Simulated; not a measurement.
# Density of states of liquid K₂Si₂O₅ at 1350 K

Liquid K₂Si₂O₅ at 1350 K. The cell, 126 atoms, is a snapshot of molecular dynamics with a classical force field. Computed with PBE (a plane-wave cutoff of 420 eV and the Γ point alone). The curves show what each element contributes.

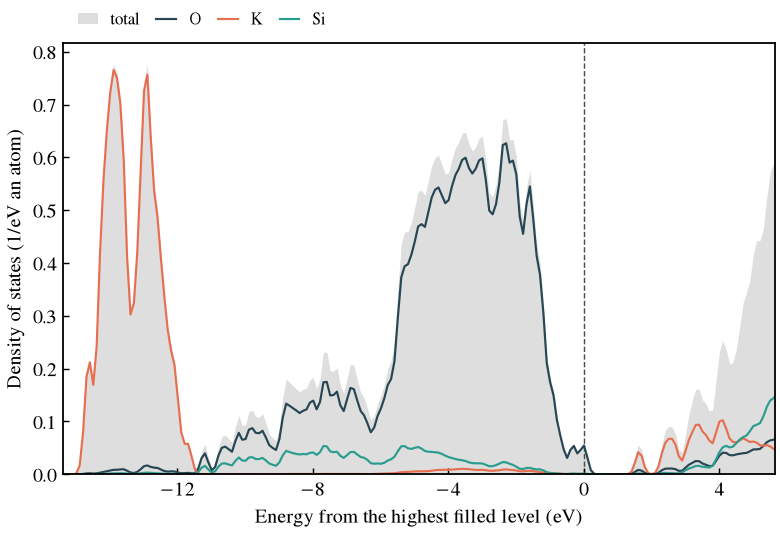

The gap between the highest filled and the lowest empty level is 1.6 eV. Only the Γ point was run; other k-points may narrow this a little. The uppermost 1.5 eV of filled states are almost all O p. The coloured curves come from projections on atomic orbitals, which miss part of the empty states. PBE as a rule gives too small a gap. This cell is one sample of the disorder; single levels at the edges of the gap, and with them its width, differ from sample to sample.

Cost of the run (SCF and DOS, PBE, K2Si2O5, 126 atoms, k-mesh 1×1×1, cutoff 420 eV): 48 s of wall time on 4 threads of Arm Neoverse V2, shared host.
